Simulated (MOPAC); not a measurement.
**Frequency calculation of GeNH$_{2}$F**

The run: frequency calculation of GeNH$_{2}$F, SMILES [NH2][Ge][F]. Method and program: MNDO, closed shell (MOPAC 23.2.5).

The geometry was optimised with MNDO.

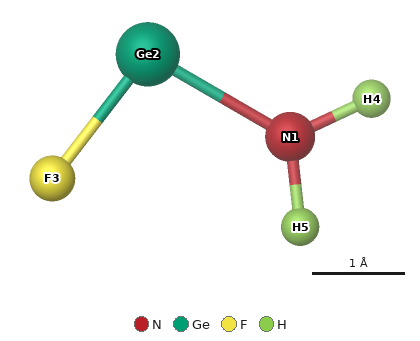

The structure as given in the input (ball-and-stick view, seen on its broad side; atoms are numbered from 1 in the order of the input). Sticks mark near contacts. Bond lengths as drawn: F–Ge 1.72 Å, Ge–N 1.81 Å and H–N 0.99 Å.

## Input file (job.mop)
```
force thermo(200,600,200) singlet mndo aux(precision=6) threads=1
frequencies of FGeH2N
[NH2][Ge][F]
N     -0.499956 +1     0.357583 +1    -0.187070 +1
Ge     0.444105 +1    -0.308555 +1     1.200297 +1
F      1.607664 +1    -1.191591 +1     0.286516 +1
H     -1.290721 +1     0.945377 +1    -0.103242 +1
H     -0.317525 +1     0.200079 +1    -1.148955 +1
```

Launch command:
```bash
mopac job.mop
```

## The program's output
```
MOPAC v23.2.5
MNDO CALCULATION RESULTS

 *  MNDO       - The MNDO Hamiltonian to be used
 *  SINGLET    - SPIN STATE DEFINED AS A SINGLET
 *  FORCE      - FORCE CALCULATION SPECIFIED
 *  THREADS=1  - MULTI-THREADING NOT USED
 *  AUX        - OUTPUT AUXILIARY INFORMATION
 *  THERMO     - THERMODYNAMIC QUANTITIES TO BE CALCULATED
force thermo(200,600,200) singlet mndo aux(precision=6) threads=1
 frequencies of FGeH2N
 [NH2][Ge][F]
   ATOM   CHEMICAL          X               Y               Z
  NUMBER   SYMBOL      (ANGSTROMS)     (ANGSTROMS)     (ANGSTROMS)

     1       N         -0.49995600  *   0.35758300  *  -0.18707000  *
     2      Ge          0.44410500  *  -0.30855500  *   1.20029700  *
     3       F          1.60766400  *  -1.19159100  *   0.28651600  *
     4       H         -1.29072100  *   0.94537700  *  -0.10324200  *
     5       H         -0.31752500  *   0.20007900  *  -1.14895500  *

          CARTESIAN COORDINATES

    NO.       ATOM           X           Y           Z

     1         N         -0.5000      0.3576     -0.1871
     2        Ge          0.4441     -0.3086      1.2003
     3         F          1.6077     -1.1916      0.2865
     4         H         -1.2907      0.9454     -0.1032
     5         H         -0.3175      0.2001     -1.1490

           Empirical Formula: H2 N Ge F  =     5 atoms

      MOLECULAR POINT GROUP   :   Cs

 SINGLET STATE CALCULATION

      RHF CALCULATION, NO. OF DOUBLY OCCUPIED LEVELS = 9

          HEAT OF FORMATION =     -60.033918 KCALS/MOLE

          CARTESIAN COORDINATE DERIVATIVES

   NUMBER  ATOM         X            Y            Z

     1       N     -0.002293    -0.004099    -0.013932
     2      Ge      0.000487     0.007227     0.002875
     3       F      0.002213    -0.004619     0.000446
     4       H      0.000547     0.004093     0.005742
     5       H     -0.000954    -0.002602     0.004868

 DIPOLE           X         Y         Z       TOTAL
 POINT-CHG.     2.838    -4.640     0.000     5.439
 HYBRID        -3.312     2.822     0.000     4.351
 SUM           -0.474    -1.819     0.001     1.879

          GRADIENT NORM =   0.01961

          MOLECULAR WEIGHT =  107.61

          ROTATIONAL CONSTANTS IN CM(-1)

          A =    0.49630597   B =    0.25962055   C =    0.17045470

           PRINCIPAL MOMENTS OF INERTIA IN UNITS OF 10**(-40)*GRAM-CM**2

          A =       56.4022   B =      107.8218   C =      164.2240

          ORIENTATION OF MOLECULE IN FORCE CALCULATION

    NO.       ATOM         X         Y         Z

     1          N      -1.5668   -0.3013   -0.0000
     2         Ge       0.2386   -0.3013   -0.0000
     3          F       0.4707    1.4060   -0.0000
     4          H      -2.1328   -1.1122    0.0003
     5          H      -2.1525    0.4989    0.0002

    FIRST DERIVATIVES WILL BE USED IN THE CALCULATION OF SECOND DERIVATIVES

          ESTIMATED TIME TO COMPLETE CALCULATION =        0.12 SECONDS

    FOR POINT-GROUP Cs   THERE ARE   2 UNIQUE SYMMETRY FUNCTIONS.

 STEP:   1 TIME =     0.00 SECS, INTEGRAL =      0.00 TIME LEFT: 172799.99
 STEP:   2 TIME =     0.00 SECS, INTEGRAL =      0.00 TIME LEFT: 172799.99
 STEP:   3 TIME =     0.00 SECS, INTEGRAL =      0.00 TIME LEFT: 172799.99
 STEP:   4 TIME =     0.00 SECS, INTEGRAL =      0.00 TIME LEFT: 172799.99
 STEP:   5 TIME =     0.00 SECS, INTEGRAL =      0.00 TIME LEFT: 172799.99
 STEP:   6 TIME =     0.00 SECS, INTEGRAL =      0.01 TIME LEFT: 172799.99
 STEP:   7 TIME =     0.00 SECS, INTEGRAL =      0.01 TIME LEFT: 172799.99
 STEP:   8 TIME =     0.00 SECS, INTEGRAL =      0.01 TIME LEFT: 172799.98
 STEP:   9 TIME =     0.00 SECS, INTEGRAL =      0.01 TIME LEFT: 172799.98
 STEP:  10 TIME =     0.00 SECS, INTEGRAL =      0.01 TIME LEFT: 172799.98
 STEP:  11 TIME =     0.00 SECS, INTEGRAL =      0.02 TIME LEFT: 172799.98
 STEP:  12 TIME =     0.00 SECS, INTEGRAL =      0.02 TIME LEFT: 172799.98
 STEP:  13 TIME =     0.00 SECS, INTEGRAL =      0.02 TIME LEFT: 172799.98
 STEP:  14 TIME =     0.00 SECS, INTEGRAL =      0.02 TIME LEFT: 172799.97
 STEP:  15 TIME =     0.00 SECS, INTEGRAL =      0.02 TIME LEFT: 172799.97

(To convert to Hartree/Bohr^2, multiply by (10^(-21) x N x a0^2)/(4.184 x 627.51) =  0.0642)

           FORCE MATRIX IN MILLIDYNES/ANGSTROM

                  N  1      Ge  2       F  3       H  4       H  5
 ------------------------------------------------------------------
     N    1  14.767707
    Ge    2   3.852586   7.304959
     F    3   0.521392   5.240633   5.387554
     H    4   7.249672   0.285473   0.054985   7.744485
     H    5   7.113700   0.367018   0.048901   0.877800   7.641963

          HEAT OF FORMATION =     -60.033918 KCALS/MOLE

          ZERO POINT ENERGY      18.255 KCAL/MOL

           NORMAL COORDINATE ANALYSIS (Total motion = 1 Angstrom)

   Root No.       1         2         3         4         5         6         7         8

                 1 A'      1 A"      2 A"      2 A'      3 A'      4 A'      5 A'      6 A'

                 281.1     383.9     543.5     739.1     775.4     829.7    1823.7    3671.5

           1   -0.0328    0.0000   -0.0000    0.2603   -0.1307    0.0135   -0.0577    0.0117
           2   -0.1648   -0.0000    0.0000   -0.0127   -0.0531   -0.0713   -0.0011   -0.0537
           3   -0.0000    0.0043   -0.0862   -0.0000    0.0000    0.0000   -0.0000    0.0000
           4   -0.0387   -0.0000    0.0000   -0.0618    0.0194   -0.0026    0.0007    0.0000
           5    0.0380    0.0000   -0.0000   -0.0294   -0.0485    0.0209    0.0000   -0.0001
           6    0.0000   -0.0072    0.0039    0.0000   -0.0000   -0.0000    0.0000   -0.0000
           7    0.1753    0.0000    0.0000    0.0152    0.0372   -0.0007   -0.0002    0.0001
           8    0.0044   -0.0000   -0.0000    0.1168    0.2101   -0.0494    0.0000    0.0000
           9   -0.0000    0.0241    0.0004    0.0000    0.0000    0.0000   -0.0000    0.0000
          10    0.1093    0.0000    0.0000    0.1958   -0.3965   -0.3675    0.3758    0.2000
          11   -0.2655   -0.0000   -0.0000    0.0357    0.1375    0.2058   -0.2761    0.2593
          12   -0.0000    0.4837    0.4606   -0.0000    0.0000    0.0000   -0.0000   -0.0000
          13   -0.1684   -0.0000    0.0000    0.3497    0.1119    0.3810    0.3769   -0.3674
          14   -0.2664    0.0000   -0.0000    0.0565    0.1327    0.2114    0.2892    0.4962
          15    0.0000   -0.4807    0.4489   -0.0000   -0.0000   -0.0000   -0.0000    0.0000

   Root No.       9

                 7 A'

                3721.4

           1   -0.0374
           2   -0.0166
           3   -0.0000
           4   -0.0000
           5   -0.0001
           6    0.0000
           7    0.0000
           8    0.0001
           9    0.0000
          10    0.3392
          11    0.5190
          12   -0.0000
          13    0.1813
          14   -0.2863
          15   -0.0000

           MASS-WEIGHTED COORDINATE ANALYSIS (NORMAL COORDINATES)

   Root No.       1         2         3         4         5         6         7         8

                 1 A'      1 A"      2 A"      2 A'      3 A'      4 A'      5 A'      6 A'

                 281.1     383.9     543.5     739.1     775.4     829.7    1823.7    3671.5

           1   -0.1045    0.0000   -0.0000    0.7425   -0.3930    0.0696   -0.3074    0.0601
           2   -0.5255   -0.0000    0.0000   -0.0361   -0.1596   -0.3693   -0.0058   -0.2748
           3   -0.0000    0.0232   -0.4466   -0.0000    0.0000    0.0000   -0.0000    0.0000
           4   -0.2813   -0.0000    0.0000   -0.4012    0.1331   -0.0306    0.0089    0.0005
           5    0.2762    0.0000   -0.0000   -0.1910   -0.3319    0.2464    0.0003   -0.0016
           6    0.0000   -0.0881    0.0459    0.0000   -0.0000   -0.0000    0.0000   -0.0000
           7    0.6513    0.0000    0.0000    0.0504    0.1302   -0.0043   -0.0012    0.0004
           8    0.0162   -0.0000   -0.0000    0.3882    0.7356   -0.2980    0.0000    0.0001
           9   -0.0000    0.1513    0.0027    0.0000    0.0000    0.0000   -0.0000    0.0000
          10    0.0935    0.0000    0.0000    0.1498   -0.3197   -0.5104    0.5372    0.2746
          11   -0.2271   -0.0000   -0.0000    0.0273    0.1109    0.2858   -0.3946    0.3561
          12   -0.0000    0.6981    0.6399   -0.0000    0.0000    0.0000   -0.0000   -0.0000
          13   -0.1441   -0.0000    0.0000    0.2676    0.0903    0.5291    0.5387   -0.5045
          14   -0.2280    0.0000   -0.0000    0.0432    0.1070    0.2936    0.4133    0.6813
          15    0.0000   -0.6939    0.6237   -0.0000   -0.0000   -0.0000   -0.0000    0.0000

   Root No.       9

                 7 A'

                3721.4

           1   -0.1931
           2   -0.0856
           3   -0.0000
           4   -0.0001
           5   -0.0006
           6    0.0000
           7    0.0001
           8    0.0006
           9    0.0000
          10    0.4692
          11    0.7180
          12   -0.0000
          13    0.2509
          14   -0.3961
          15   -0.0000

          DESCRIPTION OF VIBRATIONS

 VIBRATION          1    1A'         ATOM PAIR     ENERGY CONTRIBUTION    RADIAL
 FREQUENCY           281.15         N 1 -- Ge2         +38.3% (219.4%)      4.6%
 TRANSITION DIPOLE   0.7510         N 1 -- H 5         +32.6% (202.2%)     77.1%
 TRAVEL (Ang.)       0.1945         N 1 -- H 4         +25.5% (178.8%)     99.9%
 REDUCED MASS        6.3396         Ge2 -- F 3          +3.6% ( 67.4%)      1.9%
 EFFECTIVE MASS     60.6827
 FORCE CONSTANT      0.2952

 VIBRATION          2    1A"         ATOM PAIR     ENERGY CONTRIBUTION    RADIAL
 FREQUENCY           383.90         N 1 -- H 5         +50.2% ( 79.2%)      0.0%
 TRANSITION DIPOLE   0.1852         N 1 -- H 4         +49.7% ( 78.8%)      0.0%
 TRAVEL (Ang.)       0.6003
 REDUCED MASS        0.4874
 EFFECTIVE MASS      1.2925
 FORCE CONSTANT      0.0423

 VIBRATION          3    2A"         ATOM PAIR     ENERGY CONTRIBUTION    RADIAL
 FREQUENCY           543.49         N 1 -- H 4         +49.0% ( 68.3%)      0.0%
 TRANSITION DIPOLE   1.2094         N 1 -- H 5         +46.7% ( 66.6%)      0.0%
 TRAVEL (Ang.)       0.3757         N 1 -- Ge2          +4.3% ( 20.2%)      0.0%
 REDUCED MASS        0.8791
 EFFECTIVE MASS      2.4519
 FORCE CONSTANT      0.1530

 VIBRATION          4    2A'         ATOM PAIR     ENERGY CONTRIBUTION    RADIAL
 FREQUENCY           739.12         N 1 -- Ge2         +43.3% (124.3%)     98.2%
 TRANSITION DIPOLE   2.2171         N 1 -- H 4         +26.5% ( 97.1%)     23.2%
 TRAVEL (Ang.)       0.1099         N 1 -- H 5         +23.1% ( 90.8%)     51.2%
 REDUCED MASS        7.5596         Ge2 -- F 3          +7.1% ( 50.4%)     74.7%
 EFFECTIVE MASS     27.6265
 FORCE CONSTANT      2.4332

 VIBRATION          5    3A'         ATOM PAIR     ENERGY CONTRIBUTION    RADIAL
 FREQUENCY           775.42         Ge2 -- F 3         +33.7% ( 81.3%)     98.1%
 TRANSITION DIPOLE   1.0772         N 1 -- H 5         +27.2% ( 73.0%)      1.6%
 TRAVEL (Ang.)       0.1072         N 1 -- Ge2         +22.8% ( 66.8%)     90.3%
 REDUCED MASS        7.5717         N 1 -- H 4         +16.3% ( 56.6%)     88.6%
 EFFECTIVE MASS     22.8936
 FORCE CONSTANT      2.6824

 VIBRATION          6    4A'         ATOM PAIR     ENERGY CONTRIBUTION    RADIAL
 FREQUENCY           829.67         N 1 -- H 4         +44.1% (108.2%)      5.5%
 TRANSITION DIPOLE   0.6342         N 1 -- H 5         +40.8% (104.1%)     10.7%
 TRAVEL (Ang.)       0.2913         N 1 -- Ge2         +10.5% ( 52.7%)      2.6%
 REDUCED MASS        0.9581         Ge2 -- F 3          +4.6% ( 35.0%)     96.7%
 EFFECTIVE MASS      8.0702
 FORCE CONSTANT      0.3886

 VIBRATION          7    5A'         ATOM PAIR     ENERGY CONTRIBUTION    RADIAL
 FREQUENCY          1823.73         N 1 -- H 5         +48.8% ( 59.5%)      2.9%
 TRANSITION DIPOLE   0.1595         N 1 -- H 4         +46.2% ( 57.9%)      3.1%
 TRAVEL (Ang.)       0.2621         N 1 -- Ge2          +5.1% ( 19.1%)    100.0%
 REDUCED MASS        0.5384
 EFFECTIVE MASS      1.8084
 FORCE CONSTANT      1.0551

 VIBRATION          8    6A'         ATOM PAIR     ENERGY CONTRIBUTION    RADIAL
 FREQUENCY          3671.51         N 1 -- H 5         +76.0% ( 88.8%)     99.0%
 TRANSITION DIPOLE   0.3705         N 1 -- H 4         +23.3% ( 49.1%)     92.3%
 TRAVEL (Ang.)       0.1682         N 1 -- Ge2          +0.7% (  8.5%)      4.5%
 REDUCED MASS        0.6495
 EFFECTIVE MASS      1.4979
 FORCE CONSTANT      5.1586

 VIBRATION          9    7A'         ATOM PAIR     ENERGY CONTRIBUTION    RADIAL
 FREQUENCY          3721.36         N 1 -- H 4         +77.7% ( 87.3%)     99.4%
 TRANSITION DIPOLE   0.3397         N 1 -- H 5         +21.9% ( 46.3%)     89.6%
 TRAVEL (Ang.)       0.1707         N 1 -- Ge2          +0.4% (  6.4%)     83.8%
 REDUCED MASS        0.6219
 EFFECTIVE MASS      1.2843
 FORCE CONSTANT      5.0747

      SYMMETRY NUMBER FOR POINT-GROUP Cs  =  1

          SYSTEM IS A GROUND STATE

 [NH2][Ge][F]
 frequencies of FGeH2N

          MOLECULE IS NOT LINEAR

          THERE ARE  9 GENUINE VIBRATIONS IN THIS SYSTEM
          THIS THERMODYNAMICS CALCULATION IS LIMITED TO
          MOLECULES WHICH HAVE NO INTERNAL ROTATIONS

                    CALCULATED THERMODYNAMIC PROPERTIES
                                          *
   TEMP. (K)   PARTITION FUNCTION   H.O.F.    ENTHALPY  HEAT CAPACITY ENTROPY
                                   KCAL/MOL   CAL/MOLE    CAL/K/MOL  CAL/K/MOL

 298.00  VIB.     0.1848D+01                   763.7745     6.4383     3.7837
         ROT.     0.3565D+05                   888.2803     2.9808    23.8097
         INT.     0.6589D+05                  1652.0548     9.4191    27.5934
         TRA.     0.1079D+28                  1480.4672     4.9680    39.9344
         TOT.                      -60.034    3132.5220    14.3871    67.5278

 200.00  VIB.     0.1270D+01                   253.3208     3.8505     1.7410
         ROT.     0.1960D+05                   596.1613     2.9808    22.6210
         INT.     0.2489D+05                   849.4820     6.8313    24.3620
         TRA.     0.5934D+27                   993.6021     4.9680    37.9533
         TOT.                      -61.323    1843.0842    11.7993    62.3153

 400.00  VIB.     0.2956D+01                  1522.5914     8.3169     5.9601
         ROT.     0.5544D+05                  1192.3226     2.9808    24.6872
         INT.     0.1639D+06                  2714.9139    11.2977    30.6472
         TRA.     0.1678D+28                  1987.2043     4.9680    41.3969
         TOT.                      -58.464    4702.1182    16.2657    72.0441

 600.00  VIB.     0.7791D+01                  3428.3727    10.5150     9.7937
         ROT.     0.1019D+06                  1788.4838     2.9808    25.8958
         INT.     0.7936D+06                  5216.8565    13.4958    35.6895
         TRA.     0.3083D+28                  2980.8064     4.9680    43.4112
         TOT.                      -54.969    8197.6629    18.4638    79.1008

   *: NOTE: HEATS OF FORMATION ARE RELATIVE TO THE
            ELEMENTS IN THEIR STANDARD STATE AT 298K
              (=  Standard Enthalpy of Formation).

            Hvib:  Zero-point energy is not included.
                   frequencies of less than zero cm-1 are not included.
            Hrot = (3/2)RT
            Htra = (3/2)RT + pV = (5/2)RT

            Heat capacity is Cp, not Cv

           FORCE CONSTANT IN CARTESIAN COORDINATES (Millidynes/A)

    ATOM   CHEMICAL       X               Y               Z
   NUMBER   SYMBOL  FORCE CONSTANT  FORCE CONSTANT  FORCE CONSTANT

      1       N       10.542683       10.328060        0.486208
      2      Ge        4.521509        5.732103        0.076358
      3       F        0.504869        5.248146        0.036904
      4       H        3.134522        5.602076        0.114654
      5       H        3.269307        5.385726        0.110647

 *                    *
 * JOB ENDED NORMALLY *
 *                    *

 TOTAL JOB TIME:             0.05 SECONDS

 == MOPAC DONE ==
```

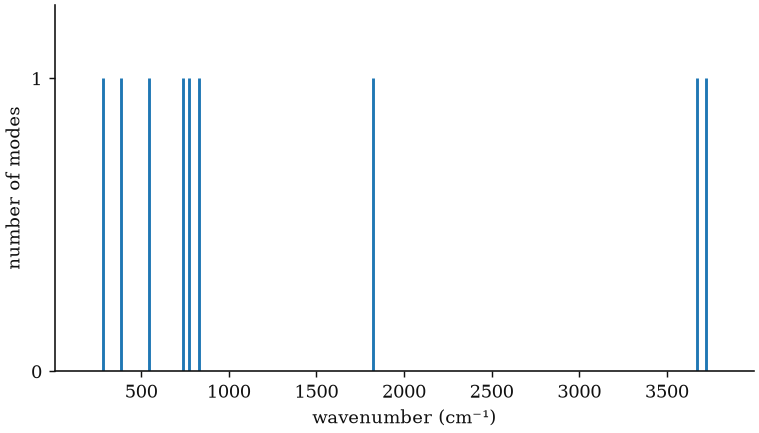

Harmonic vibrational wavenumbers from the force constants; neighbouring modes closer than 16 cm⁻¹ are counted in one stick. 9 modes from 281 to 3721 cm⁻¹, none imaginary.

## Key numbers

| quantity | value |
| --- | --- |
| outcome | converged |
| heat of formation | −60.03 kcal/mol |
| basis functions | 14 |
| zero-point energy | 0.029091 hartree |
| wavenumbers, lowest and highest | 281 and 3721 cm⁻¹ |
| hardware | 1 thread of Intel Xeon (Granite Rapids), 64 GiB of memory available, shared host |
| peak memory | 0.084 GiB |

MOPAC's energies along a path are heats of formation.
